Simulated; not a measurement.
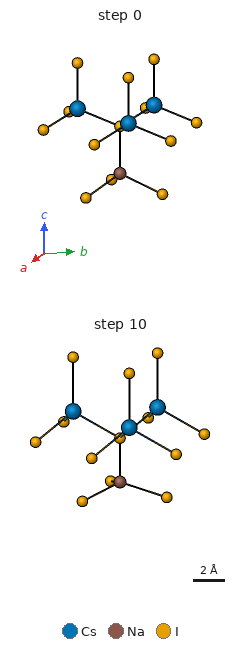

The structure of crystalline Cs3NaI4 (built on the Mn3CdTe4-160 type type) before (top) and after (bottom) a relaxation, at one scale.

The picture is a ball-and-stick view of the atoms within 5.8 Å of the atom that moves most (axes of the conventional cell (3 times the calculation's cell)), seen slightly off an axis. Lengths and directions refer to the drawn axes.

Theory: DFT, PBEsol, plane waves, PAW.

Input file:
```yaml
crystal:
  lattice:
    - [2.57606363, 1.48729103, 16.69200958]
    - [-2.57606363, 1.48729103, 16.69200958]
    - [0.0, -2.97458207, 16.69200958]
  atoms:
    - { symbol: Cs, position: [0.750304, 0.750304, 0.750304] }
    - { symbol: Cs, position: [0.499981, 0.499981, 0.499981] }
    - { symbol: Cs, position: [0.24892, 0.24892, 0.24892] }
    - { symbol: Na, position: [0.000456, 0.000456, 0.000456] }
    - { symbol: I, position: [0.064694, 0.064694, 0.064694] }
    - { symbol: I, position: [0.81269, 0.81269, 0.81269] }
    - { symbol: I, position: [0.562583, 0.562583, 0.562583] }
    - { symbol: I, position: [0.310372, 0.310372, 0.310372] }
kpoints:
  mp_grid: { grid: [6, 6, 6] }
hamiltonian:
  xc: pbesol
scf:
  occupations: { method: fermi_dirac, width: 0.03 }
relax:
  f_tol: 0.01
  cell: {}
  max_steps: 120
```

Command:
```bash
dft run input.yaml --threads 4 --pin off --max-ram 4608MiB --backend cpu --events-out ev --progress --plain --runs-dir out
```

### Describe what moved and what it gained.

The run was cut off at its time limit before the relaxation converged, so the last structure is only a point on the way. I5 moves most relative to the cell: 0.76 Å along −c. By element the largest moves are I 0.76 Å, Cs 0.54 Å, Na 0.02 Å. The volume changes by +43.0 %, with a = b 5.152 → 5.683 Å (+10.3 %), c 50.076 → 58.858 Å (+17.5 %). Some distances before and after: Cs1–I6 3.124 → 3.705 Å, Cs1–I5 3.122 → 3.628 Å, Na4–I5 3.217 → 2.996 Å, Na4–I8 3.197 → 3.371 Å. Bond angles that change, for instance: I5–Na4–I8 111.5° → 103.2°, I5–Cs1–I5 111.2° → 103.1°, Cs1–I5–Cs1 111.2° → 103.1°. The space group stays R3m (No. 160). The energy falls by 459 meV per atom in 9 accepted moves (10 points after the start). Largest force component: 2 eV/Å at the start, 0.012 eV/Å at the end. Pressure: 7.61 GPa at the start and −0.01 GPa at the end. At 1 point the geometry stayed and the basis and grid were re-selected for the new cell (energy shift of 5.6 meV per atom at most each time).

Run time: the PBEsol relaxation behind this (8 atoms in its input) was stopped at its time limit after 5.7 min of wall time on 4 threads of Intel Xeon at 2.5 GHz (Skylake/Cascade Lake), with a peak memory of 1.5 GiB. The host was shared with other jobs. The program was a development build.
